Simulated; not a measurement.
**4 CH3CH2OH in a periodic box: molecular dynamics**

Aim: see how the packed molecules move, order and perhaps react. The start is relaxed first. Runs: 20 steps of 0.75 fs under a Langevin thermostat at 500 K; 30 steps of 0.5 fs at constant energy, with velocities drawn for 500 K. The molecules were packed at random to 0.717 g/cm³.

Program: an electronic-structure code. Level of theory: DFT r2SCAN+D3(BJ), plane waves, PAW, scalar-relativistic, no spin polarisation. These are calculated values, not measurements.

### 1 The structure to begin with

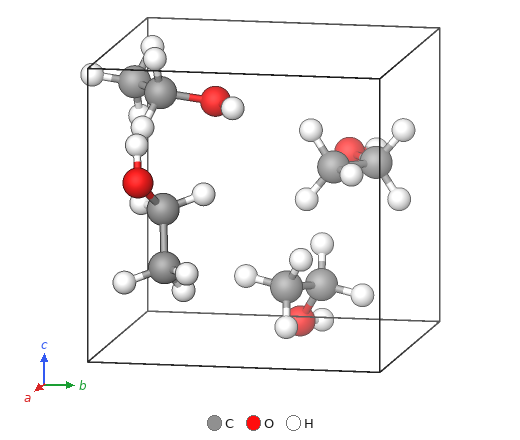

Start, viewed slightly off an axis; carbon grey, oxygen red, hydrogen white. Each atom of the cell is drawn once.

Its coordinates follow in the input file.

### 2 Relaxing the start

File input.yaml:

```yaml
accuracy: low
crystal:
  lattice:
    - [7.529072, 0.0, 0.0]
    - [0.0, 7.529072, 0.0]
    - [0.0, 0.0, 7.529072]
  atoms:
    - { symbol: C, position: [0.3716303, 0.0157255, 0.8306115] }
    - { symbol: C, position: [0.5312342, 0.1374859, 0.8254358] }
    - { symbol: O, position: [0.4668623, 0.3123549, 0.7909188] }
    - { symbol: H, position: [0.5686279, 0.3915674, 0.7873611] }
    - { symbol: H, position: [0.602572, 0.1323033, 0.9527212] }
    - { symbol: H, position: [0.6239334, 0.0944597, 0.7211614] }
    - { symbol: H, position: [0.4123934, -0.1211786, 0.8567459] }
    - { symbol: H, position: [0.2802912, 0.0580264, 0.9349877] }
    - { symbol: H, position: [0.3016272, 0.0202277, 0.7037025] }
    - { symbol: C, position: [0.8559453, 0.2176066, 0.2881857] }
    - { symbol: C, position: [0.7798989, 0.1970708, 0.4729045] }
    - { symbol: O, position: [0.9212651, 0.1397367, 0.5853443] }
    - { symbol: H, position: [0.873556, 0.1261809, 0.7044392] }
    - { symbol: H, position: [0.7248052, 0.3241789, 0.5190099] }
    - { symbol: H, position: [0.67116, 0.0996414, 0.4719622] }
    - { symbol: H, position: [0.7534925, 0.2615797, 0.1951418] }
    - { symbol: H, position: [0.9631551, 0.3152365, 0.2892148] }
    - { symbol: H, position: [0.9095735, 0.0909653, 0.2422229] }
    - { symbol: C, position: [1.0757688, 0.6367223, 0.5111196] }
    - { symbol: C, position: [0.9083514, 0.7472088, 0.5016334] }
    - { symbol: O, position: [0.7618967, 0.6270247, 0.5062312] }
    - { symbol: H, position: [0.6536431, 0.6969401, 0.5001881] }
    - { symbol: H, position: [0.9030763, 0.8402436, 0.6140354] }
    - { symbol: H, position: [0.9071708, 0.8262581, 0.3788843] }
    - { symbol: H, position: [1.1935113, 0.7216638, 0.5081179] }
    - { symbol: H, position: [1.077192, 0.5591818, 0.6336432] }
    - { symbol: H, position: [1.0812816, 0.5452129, 0.398771] }
    - { symbol: C, position: [0.197969, 0.5004096, 0.1186521] }
    - { symbol: C, position: [0.0159145, 0.582626, 0.0980983] }
    - { symbol: O, position: [-0.0706482, 0.4916511, -0.043834] }
    - { symbol: H, position: [-0.1878546, 0.5436664, -0.0579967] }
    - { symbol: H, position: [-0.0595781, 0.569323, 0.2223618] }
    - { symbol: H, position: [0.0281225, 0.7251757, 0.0689769] }
    - { symbol: H, position: [0.2714773, 0.5647739, 0.2260817] }
    - { symbol: H, position: [0.1855124, 0.3590931, 0.1486699] }
    - { symbol: H, position: [0.273109, 0.5147609, -0.0045331] }
basis:
  ecutwfc: 500.0
kpoints:
  mp_grid: { grid: [1, 1, 1] }
hamiltonian:
  xc: r2scan
  dispersion: d3bj
scf:
  occupations: { method: fermi_dirac, width: 0.05 }
  lower_state_search: "off"
relax:
  f_tol: 0.3
  max_steps: 15
  adjacent_minimum: "off"
```

Command:

```
$ dft run input.yaml --threads 1 --pin off --max-ram 3072MiB --backend cpu --events-out ev --progress --plain --runs-dir out
```

Standard output, cut to the lines that bear on the results:

```text
Warning: the engine holds no damping parameters fitted to this dispersion correction and functional, so the run takes those fitted to r2scan beside the three-body term, which d3bj leaves out (hamiltonian.dispersion, under Limitations)
settings of this run that can trade accuracy for cost: accuracy: low. Do not mix this run's numbers with those of runs without the same settings; the input reference describes each key
Warning: RAYON_NUM_THREADS=1 ignored (pool sized by the plan → 1); use --threads N
[...]
Pseudopotentials: kind: paw
Pseudopotential: C, paw, valence charge 4, recommended cutoff 500 eV (meta_gga), C.paw
Pseudopotential: O, paw, valence charge 6, recommended cutoff 500 eV (meta_gga), O.paw
Pseudopotential: H, paw, valence charge 1, recommended cutoff 500 eV (meta_gga), H.paw
Functional definition: r2SCAN
[...]
Bands: 76, of which v1, the nominal top of the filled ones, is band 40 counted from 1 (39 counted from 0)
Symmetry: 1 space group operations
Space group: P1 (ITA 1), of the structure as read, at distance tolerance 7.5e-5 Å
k-points: 1
[...]
SCF iter   1: F=-4672.516141 eV  HF=-4673.208479 eV  |F-HF|=6.92e-1  |Δ(HF+E_count)|=         —  Δρ=5.95e-3  dr2=2.23e-1  dr2_τ=2.32e0  ethr=1.77e-3  ⟨swp⟩=6.0  Hψ=369  notcnv=0  defer=8
[...]
relax step   1: F+E_penalty+E_count = -4672.61604109 eV  Δ(F+E_penalty+E_count) = +0.000e0 eV  max|allowed force component| = 7.751e-1 eV/Å  Δτ_max = 0.0000 Å  (7 SCF iters, dr2 threshold 1.00e-4 eV, accepted)
[...]
relax step   3: F+E_penalty+E_count = -4673.06900516 eV  Δ(F+E_penalty+E_count) = -1.416e-1 eV  max|allowed force component| = 2.443e-1 eV/Å  Δτ_max = 0.1456 Å  (8 SCF iters, accepted)
[...]
relax step   4: F+E_penalty+E_count = -4673.18331128 eV  Δ(F+E_penalty+E_count) = -1.143e-1 eV  max|allowed force component| = 5.357e-1 eV/Å  Δτ_max = 0.1938 Å  (9 SCF iters, accepted)
[...]
```

### 3 More of the same log: start relaxed

The log, continued:

```text
relax step   5: F+E_penalty+E_count = -4673.26534376 eV  Δ(F+E_penalty+E_count) = -8.203e-2 eV  max|allowed force component| = 1.022e0 eV/Å  Δτ_max = 0.1918 Å  (7 SCF iters, dr2 threshold 1.00e-4 eV, accepted)
automatic band count: iteration 1 solves 46 bands in place of 76: the levels show a gap, and the empty bands left out lie too high to hold charge; the band table lists the bands solved (type scf.n_extra_bands for more)
preconditioner: auto → Resta (q_TF=auto, 2.064 Å⁻¹)  ε∞=2.6  [insulator: Δε(μ)=5.145 eV  Ē_g=11.894 eV  σ=0.050 eV  W_gap=1.00  n_scr=80 (ndim 8)  ℏωp=15.3 eV  f_vac=0.350  D(μ)=0.00/eV (n_scr^D=0)  ε∞_Penn≈2.6  vacuum switching on, ρ_ref=1.0e-2 e/Å³]
relax step   6: F+E_penalty+E_count = -4673.34950956 eV  Δ(F+E_penalty+E_count) = -8.417e-2 eV  max|allowed force component| = 1.094e0 eV/Å  Δτ_max = 0.1953 Å  (6 SCF iters, dr2 threshold 1.00e-4 eV, accepted)
automatic band count: iteration 1 solves 46 bands in place of 76: the levels show a gap, and the empty bands left out lie too high to hold charge; the band table lists the bands solved (type scf.n_extra_bands for more)
preconditioner: auto → Resta (q_TF=auto, 2.064 Å⁻¹)  ε∞=2.6  [insulator: Δε(μ)=5.255 eV  Ē_g=11.963 eV  σ=0.050 eV  W_gap=1.00  n_scr=80 (ndim 8)  ℏωp=15.3 eV  f_vac=0.352  D(μ)=0.00/eV (n_scr^D=0)  ε∞_Penn≈2.6  vacuum switching on, ρ_ref=1.0e-2 e/Å³]
relax step   7: F+E_penalty+E_count = -4673.45150438 eV  Δ(F+E_penalty+E_count) = -1.020e-1 eV  max|allowed force component| = 8.264e-1 eV/Å  Δτ_max = 0.1924 Å  (6 SCF iters, dr2 threshold 1.00e-4 eV, accepted)
automatic band count: iteration 1 solves 46 bands in place of 76: the levels show a gap, and the empty bands left out lie too high to hold charge; the band table lists the bands solved (type scf.n_extra_bands for more)
preconditioner: auto → Resta (q_TF=auto, 2.064 Å⁻¹)  ε∞=2.6  [insulator: Δε(μ)=5.342 eV  Ē_g=12.039 eV  σ=0.050 eV  W_gap=1.00  n_scr=80 (ndim 8)  ℏωp=15.3 eV  f_vac=0.353  D(μ)=0.00/eV (n_scr^D=0)  ε∞_Penn≈2.6  vacuum switching on, ρ_ref=1.1e-2 e/Å³]
relax step   8: F+E_penalty+E_count = -4673.55342259 eV  Δ(F+E_penalty+E_count) = -1.019e-1 eV  max|allowed force component| = 4.916e-1 eV/Å  Δτ_max = 0.1917 Å  (6 SCF iters, dr2 threshold 1.00e-4 eV, accepted)
automatic band count: iteration 1 solves 46 bands in place of 76: the levels show a gap, and the empty bands left out lie too high to hold charge; the band table lists the bands solved (type scf.n_extra_bands for more)
preconditioner: auto → Resta (q_TF=auto, 2.064 Å⁻¹)  ε∞=2.6  [insulator: Δε(μ)=5.343 eV  Ē_g=12.068 eV  σ=0.050 eV  W_gap=1.00  n_scr=80 (ndim 8)  ℏωp=15.3 eV  f_vac=0.352  D(μ)=0.00/eV (n_scr^D=0)  ε∞_Penn≈2.6  vacuum switching on, ρ_ref=1.1e-2 e/Å³]
relax step   9: F+E_penalty+E_count = -4673.63570352 eV  Δ(F+E_penalty+E_count) = -8.228e-2 eV  max|allowed force component| = 3.481e-1 eV/Å  Δτ_max = 0.1903 Å  (9 SCF iters, accepted)
automatic band count: iteration 1 solves 46 bands in place of 76: the levels show a gap, and the empty bands left out lie too high to hold charge; the band table lists the bands solved (type scf.n_extra_bands for more)
preconditioner: auto → Resta (q_TF=auto, 2.064 Å⁻¹)  ε∞=2.6  [insulator: Δε(μ)=5.323 eV  Ē_g=12.100 eV  σ=0.050 eV  W_gap=1.00  n_scr=80 (ndim 8)  ℏωp=15.3 eV  f_vac=0.353  D(μ)=0.00/eV (n_scr^D=0)  ε∞_Penn≈2.6  vacuum switching on, ρ_ref=1.1e-2 e/Å³]
relax step  10: F+E_penalty+E_count = -4673.69253942 eV  Δ(F+E_penalty+E_count) = -5.684e-2 eV  max|allowed force component| = 3.287e-1 eV/Å  Δτ_max = 0.1937 Å  (9 SCF iters, accepted)
automatic band count: iteration 1 solves 46 bands in place of 76: the levels show a gap, and the empty bands left out lie too high to hold charge; the band table lists the bands solved (type scf.n_extra_bands for more)
preconditioner: auto → Resta (q_TF=auto, 2.064 Å⁻¹)  ε∞=2.6  [insulator: Δε(μ)=5.267 eV  Ē_g=12.129 eV  σ=0.050 eV  W_gap=1.00  n_scr=80 (ndim 8)  ℏωp=15.3 eV  f_vac=0.352  D(μ)=0.00/eV (n_scr^D=0)  ε∞_Penn≈2.6]
relax step  11: F+E_penalty+E_count = -4673.72996026 eV  Δ(F+E_penalty+E_count) = -3.742e-2 eV  max|allowed force component| = 2.523e-1 eV/Å  Δτ_max = 0.1949 Å  (9 SCF iters, accepted)
preconditioner: auto → Resta (q_TF=auto, 2.064 Å⁻¹)  ε∞=2.0  [insulator: Δε(μ)=5.324 eV  Ē_g=15.338 eV  σ=0.050 eV  W_gap=1.00  n_scr=80 (ndim 8)  ℏωp=15.3 eV  f_vac=0.351  D(μ)=0.00/eV (n_scr^D=0)  ε∞_Penn≈2.0]
Free energy (F): -4673.729960 eV
Harris-Foulkes:  -4673.729960 eV  (|F-HF|=3.31e-8)
Internal energy: -4673.729960 eV  (E = F + TS)
E sigma→0 (E₀):  -4673.729960 eV
Fermi energy:    -0.164066 eV
--- Per-component energies (eV) ---
  E_band       = -770.673101
  E_kinetic    = 1769.596337
  E_local      = -6645.356752  (includes V_loc(G=0)·N_el)
  E_nonlocal   = 444.631441
  E_hartree    = 2530.628321
  E_xc         = -887.427195
  E_vxc        = -1256.357580  (∫ρ·V_xc dr)
  E_paw        = -1462.547394  (= ΣΔE_a)
  E_vpaw       = -222.279226  (= ΣTr[D̂ρ^β])
  E_aug_tail   = -0.007600  (compensation charges beyond the density's cutoff)
  E_vtau       = 77.843276  (kinetic-family band-sum trace: ∫τ·v_τ [+ j·A + Jᵃ·Aᵃ] dr)
  E_ewald      = -422.333391
  E_disp       = -0.587774  (pairwise vdW)
  E_core_change = -0.325954  (= ΣΔE_core)
  E_smearing   = -0.000000  (= −TS)
  E_closure    = -0.000000  (closes the sum)
  Σ components = -4673.729960   (vs F -4673.729960, Δ=0.00e0)
--- Forces (eV/Å), atoms counted from 1 ---
  atom   1  C     -0.02692831     0.03187575    -0.00714862
  atom   2  C      0.01552452     0.01533019    -0.00474616
  atom   3  O      0.06009112    -0.09482224     0.08083081
  atom   4  H     -0.03139977    -0.00228724     0.00694531
  atom   5  H     -0.02865601     0.01167653    -0.09126780
  atom   6  H     -0.08384574     0.06477594     0.05633780
  atom   7  H     -0.00991044     0.06563954    -0.04199636
  atom   8  H      0.09740655    -0.06883406    -0.06811936
  atom   9  H      0.02544888    -0.01104026     0.10642729
  atom  10  C      0.00870677    -0.00573830     0.02892496
  atom  11  C      0.03116766    -0.03482437    -0.03118328
  atom  12  O     -0.06509331     0.08439679    -0.05260839
  atom  13  H      0.01301830    -0.02638706     0.03768809
  atom  14  H      0.02484960    -0.05384545     0.00622583
  atom  15  H      0.04460314     0.05921634    -0.03086766
  atom  16  H      0.00429334    -0.02027140     0.00317597
  atom  17  H     -0.02084441    -0.03194901     0.03371713
  atom  18  H     -0.01974271     0.07198710     0.01397225
[...]
  atom  19  C      0.13319097    -0.03796153     0.03464924
  atom  20  C     -0.22372963    -0.03294913     0.07692748
  atom  21  O      0.12801030     0.18822262    -0.18714228
  atom  22  H      0.05285561    -0.00318629     0.01091813
  atom  23  H     -0.03535216    -0.17653353    -0.05948985
  atom  24  H      0.13343794    -0.04315411     0.17920016
  atom  25  H     -0.11837377    -0.14155616     0.10930839
  atom  26  H     -0.14726677     0.08406953    -0.25228184
  atom  27  H      0.04855818     0.17237006     0.08573869
  atom  28  C     -0.01417000    -0.00267045    -0.00117780
  atom  29  C      0.01852815     0.01197843     0.03735958
  atom  30  O     -0.00443313    -0.04721176     0.00247458
  atom  31  H     -0.00328628     0.03997514    -0.04253846
  atom  32  H      0.01421380    -0.02229226    -0.03045154
  atom  33  H     -0.00852444    -0.02753751     0.00136552
  atom  34  H     -0.00784379    -0.02049539    -0.01148784
  atom  35  H      0.00071007     0.00451492    -0.00672424
  atom  36  H     -0.00510056    -0.00057633     0.00709503
  max |Σ_I F_I| component: 1.14e-4 eV/Å
--- Relaxed structure (11 steps of the walk, 11 accepted, 0 SCFs on fresh bases) ---
  F+E_penalty+E_count = -4673.72996026 eV   max|allowed force component| = 2.523e-1 eV/Å
  atoms:
    - { symbol: C, position: [0.32536470819040153, 0.05268581297304507, 0.8340152107790838] }
    - { symbol: C, position: [0.5093145647328238, 0.1305596871678106, 0.8567188483205918] }
    - { symbol: O, position: [0.5135162733896956, 0.29955679413340425, 0.7705789526262499] }
    - { symbol: H, position: [0.6334290206637697, 0.34363341154195826, 0.776642795822916] }
    - { symbol: H, position: [0.5414928505050439, 0.14470854398192173, 0.9985340937763034] }
    - { symbol: H, position: [0.6104794911475686, 0.042200109742109526, 0.7980689354668712] }
    - { symbol: H, position: [0.31916148652508053, -0.07937894281695033, 0.8943821751842669] }
    - { symbol: H, position: [0.22548348887456518, 0.13672920229969662, 0.8979194234571752] }
    - { symbol: H, position: [0.29025013712645253, 0.04269779254229585, 0.6935407856588361] }
    - { symbol: C, position: [0.8835065664363487, 0.15759297161511035, 0.2921362246700493] }
    - { symbol: C, position: [0.828519835185181, 0.2052575184169502, 0.4795488056802893] }
    - { symbol: O, position: [0.9739434910669237, 0.1724671010310444, 0.5971229962722652] }
    - { symbol: H, position: [0.9748007603218235, 0.25951131293888485, 0.6916629311882635] }
    - { symbol: H, position: [0.7874307755334297, 0.34471715765523303, 0.48603497986276256] }
    - { symbol: H, position: [0.7128035102021418, 0.12566299047012588, 0.519781941736416] }
    - { symbol: H, position: [0.7739472863237953, 0.17926194728028752, 0.19990079933782562] }
    - { symbol: H, position: [0.9948495501245733, 0.2393315303918081, 0.24871377555109958] }
    - { symbol: H, position: [0.9241076266772253, 0.01841574128663262, 0.28319152392801517] }
    - { symbol: C, position: [1.0338690557669414, 0.656864499045164, 0.5217323405469042] }
    - { symbol: C, position: [0.8572394370708405, 0.7463613627920641, 0.5520414818109638] }
    - { symbol: O, position: [0.7521131385285179, 0.6348771749604611, 0.6704483776096285] }
    - { symbol: H, position: [0.634906533624425, 0.6844079291628303, 0.6817555460807476] }
    - { symbol: H, position: [0.8764416218815247, 0.8782094113069324, 0.6118074081725551] }
    - { symbol: H, position: [0.7837854500788849, 0.7618871738733399, 0.426448044739754] }
    - { symbol: H, position: [1.1162831773165014, 0.7417336257805555, 0.43676521068301044] }
    - { symbol: H, position: [1.1047436140667608, 0.6350861810168414, 0.6474446024099718] }
    - { symbol: H, position: [1.0174829389248752, 0.5274121835716385, 0.457252010063883] }
    - { symbol: C, position: [0.21593948157795334, 0.5094395219053964, 0.06836580108921024] }
    - { symbol: C, position: [0.02755321720251828, 0.5639351992737709, 0.025233068544643366] }
    - { symbol: O, position: [-0.04859408470083621, 0.4439571888189406, -0.10060138640559631] }
    - { symbol: H, position: [-0.13062793033340406, 0.5141551417099938, -0.1716188679537232] }
    - { symbol: H, position: [-0.054167644040858394, 0.5660996248228704, 0.14604557615286923] }
    - { symbol: H, position: [0.02672551187282017, 0.6989174963156719, -0.02987036636610681] }
    - { symbol: H, position: [0.2763597693626161, 0.6057624753792029, 0.15828163529201203] }
    - { symbol: H, position: [0.21955409891116917, 0.379975791204415, 0.13326009680351555] }
    - { symbol: H, position: [0.29593048986190795, 0.5004121364085419, -0.05211357859352121] }
settings of this run that can trade accuracy for cost: accuracy: low. Do not mix this run's numbers with those of runs without the same settings; the input reference describes each key
```

Run time: 4.5 min. Hardware: 1 thread of Arm Neoverse V1, shared host; peak memory 0.83 GiB.

The steps of the relaxation:

```csv
step,energy from step 1 (eV/cell),largest force component (eV/Å)
1,0.0000,0.7751
2,-0.3114,0.3476
3,-0.4530,0.2443
4,-0.5673,0.5357
5,-0.6493,1.0217
6,-0.7335,1.0936
7,-0.8355,0.8264
8,-0.9374,0.4916
9,-1.0197,0.3481
10,-1.0765,0.3287
11,-1.1139,0.2523
```

Step 1 is the start.

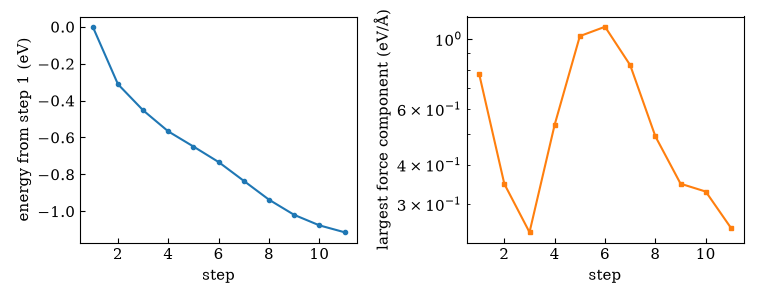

How energy and force went from step to step.

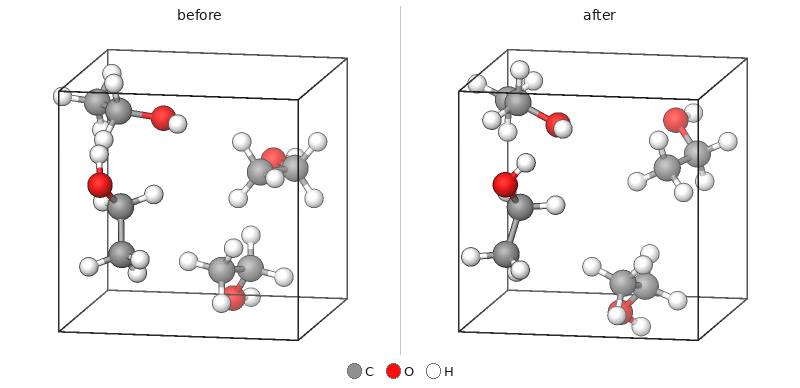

The structure before (left) and after (right), drawn at the same scale. Each atom of the cell is drawn once.

Largest move: H22, 1.38 Å.

### 4 Run 1

20 steps of 0.75 fs under a Langevin thermostat at 500 K, from the relaxed start.

File input.yaml:

```yaml
accuracy: low
crystal:
  lattice:
    - [7.529072, 0.0, 0.0]
    - [0.0, 7.529072, 0.0]
    - [0.0, 0.0, 7.529072]
  atoms:
    - { symbol: C, position: [0.32536471, 0.05268581, 0.83401521] }
    - { symbol: C, position: [0.50931456, 0.13055969, 0.85671885] }
    - { symbol: O, position: [0.51351627, 0.29955679, 0.77057895] }
    - { symbol: H, position: [0.63342902, 0.34363341, 0.7766428] }
    - { symbol: H, position: [0.54149285, 0.14470854, 0.99853409] }
    - { symbol: H, position: [0.61047949, 0.04220011, 0.79806894] }
    - { symbol: H, position: [0.31916149, -0.07937894, 0.89438218] }
    - { symbol: H, position: [0.22548349, 0.1367292, 0.89791942] }
    - { symbol: H, position: [0.29025014, 0.04269779, 0.69354079] }
    - { symbol: C, position: [0.88350657, 0.15759297, 0.29213622] }
    - { symbol: C, position: [0.82851984, 0.20525752, 0.47954881] }
    - { symbol: O, position: [0.97394349, 0.1724671, 0.597123] }
    - { symbol: H, position: [0.97480076, 0.25951131, 0.69166293] }
    - { symbol: H, position: [0.78743078, 0.34471716, 0.48603498] }
    - { symbol: H, position: [0.71280351, 0.12566299, 0.51978194] }
    - { symbol: H, position: [0.77394729, 0.17926195, 0.1999008] }
    - { symbol: H, position: [0.99484955, 0.23933153, 0.24871378] }
    - { symbol: H, position: [0.92410763, 0.01841574, 0.28319152] }
    - { symbol: C, position: [1.03386906, 0.6568645, 0.52173234] }
    - { symbol: C, position: [0.85723944, 0.74636136, 0.55204148] }
    - { symbol: O, position: [0.75211314, 0.63487717, 0.67044838] }
    - { symbol: H, position: [0.63490653, 0.68440793, 0.68175555] }
    - { symbol: H, position: [0.87644162, 0.87820941, 0.61180741] }
    - { symbol: H, position: [0.78378545, 0.76188717, 0.42644804] }
    - { symbol: H, position: [1.11628318, 0.74173363, 0.43676521] }
    - { symbol: H, position: [1.10474361, 0.63508618, 0.6474446] }
    - { symbol: H, position: [1.01748294, 0.52741218, 0.45725201] }
    - { symbol: C, position: [0.21593948, 0.50943952, 0.0683658] }
    - { symbol: C, position: [0.02755322, 0.5639352, 0.02523307] }
    - { symbol: O, position: [-0.04859408, 0.44395719, -0.10060139] }
    - { symbol: H, position: [-0.13062793, 0.51415514, -0.17161887] }
    - { symbol: H, position: [-0.05416764, 0.56609962, 0.14604558] }
    - { symbol: H, position: [0.02672551, 0.6989175, -0.02987037] }
    - { symbol: H, position: [0.27635977, 0.60576248, 0.15828164] }
    - { symbol: H, position: [0.2195541, 0.37997579, 0.1332601] }
    - { symbol: H, position: [0.29593049, 0.50041214, -0.05211358] }
basis:
  ecutwfc: 500.0
kpoints:
  mp_grid: { grid: [1, 1, 1] }
hamiltonian:
  xc: r2scan
  dispersion: d3bj
scf:
  occupations: { method: fermi_dirac, width: 0.05 }
  lower_state_search: "off"
md:
  timestep: 0.75
  n_steps: 20
  ensemble: nvt_langevin
  temperature: 500.0
  initial_velocities: maxwell_boltzmann
  seed: 658629
  friction: 0.02
```

Command:

```
$ dft run input.yaml --threads 1 --pin off --max-ram 3072MiB --backend cpu --events-out ev --progress --plain --runs-dir out
```

Standard output, cut to the lines that bear on the results:

```text
Warning: md: disabling space-group detection — thermal motion breaks the input geometry's symmetry, so no spatial operation reduces the k-mesh or symmetrises the density; time reversal is kept, so that k and −k are solved as one point where they differ and the mesh holds both, and exact [...]
Warning: the engine holds no damping parameters fitted to this dispersion correction and functional, so the run takes those fitted to r2scan beside the three-body term, which d3bj leaves out (hamiltonian.dispersion, under Limitations)
settings of this run that can trade accuracy for cost: accuracy: low. Do not mix this run's numbers with those of runs without the same settings; the input reference describes each key
[...]
Warning: RAYON_NUM_THREADS=1 ignored (pool sized by the plan → 1); use --threads N
[...]
Bands: 76, of which v1, the nominal top of the filled ones, is band 40 counted from 1 (39 counted from 0)
[... 1 set-up line as earlier in the session ...]
k-points: 1
[...]
SCF iter   1: F=-4673.642498 eV  HF=-4674.340019 eV  |F-HF|=6.98e-1  |Δ(HF+E_count)|=         —  Δρ=5.76e-3  dr2=1.94e-1  dr2_τ=2.27e0  ethr=1.77e-3  ⟨swp⟩=6.0  Hψ=364  notcnv=0  defer=9
[...]
md step     0: t =     0.00 fs  T =   486.1 K  F+E_penalty+E_count = -4673.72996024 eV  E_kin = 2.262050 eV  (9 SCF iters)
[...]
md step     1: t =     0.75 fs  T =   451.5 K  F+E_penalty+E_count = -4673.62858905 eV  E_kin = 2.101124 eV  (8 SCF iters)
[...]
md step     2: t =     1.50 fs  T =   392.3 K  F+E_penalty+E_count = -4673.37018578 eV  E_kin = 1.825513 eV  (8 SCF iters)
[...]
```

(Part 1 of 3 ends here.)
